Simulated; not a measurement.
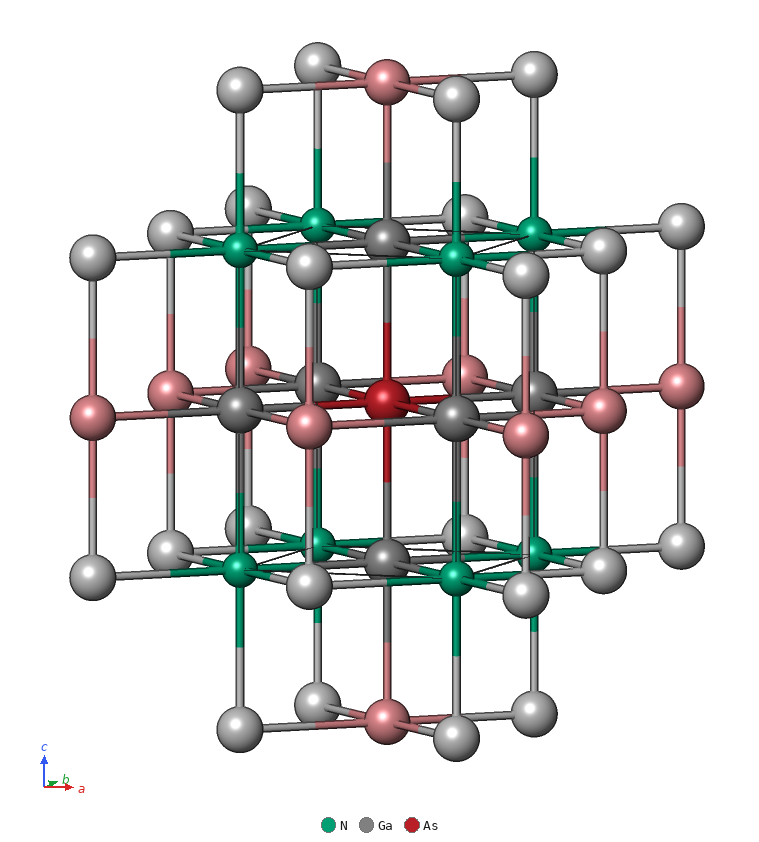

The image is a ball-and-stick drawing of a crystal, viewed slightly off an axis. Atoms at the boundary of the conventional unit cell (the box) are drawn once for each face, edge or corner they touch. Neighbours across the faces are drawn wherever a bond reaches them, in fainter colours.

Ga$_{2}$AsN, space group P4/mmm (No. 123), a = 3.464 Å, b = 3.464 Å, c = 4.845 Å, α = 90.00°, β = 90.00°, γ = 90.00°. Starting structure: a structure type filled with these elements by a generator (whether the compound takes this form wasn't checked). Earlier steps of the study may have refined or changed the cell and positions. A calculation with the program used it as input.

This one geometry was computed with an electronic-structure code (DFT, plane waves, PAW) at three levels of theory: PBE with spin-orbit coupling, PBE and r2SCAN. It was relaxed beforehand with r2SCAN.

Which level gives the highest pressure at this volume, and what does that say about its equilibrium volume?

Answer. Highest: PBE with spin-orbit coupling (4.3 GPa) and PBE (4.3 GPa), which points to the largest equilibrium volume. Lowest, with the smallest volume: r2SCAN (-0.1 GPa). Levels within 0.5 GPa of each other can't be told apart.

How does the band gap change with the level of theory?

Answer. All levels give a metal.

Collect the results in a table.

Answer.
| level | cutoff (eV) | k-mesh of the run's cell | gap (eV) | pressure (GPa) |
| --- | --- | --- | --- | --- |
| PBE with spin-orbit coupling | 420 | 8×8×6 | metal | 4.3 |
| PBE | 420 | 8×8×6 | metal | 4.3 |
| r2SCAN | 500 | 8×8×6 | metal | -0.1 |

Gaps are taken on the k-mesh, the band path or extra points of each run.

Run times: 3 timed runs behind this (inputs of 4 atoms) took 3.6 to 21 s of wall time each, on 2 threads of Arm Neoverse V2. Among them: PBE band structure, 3.6 s; r2SCAN single point, 7.6 s. Launch command: `dft run input.yaml --threads 2 --pin off --max-ram 2211MiB --backend cpu --events-out ev --progress --plain --runs-dir out`. Each time covers all that its run computed. The hosts were shared, and the program was a development build.
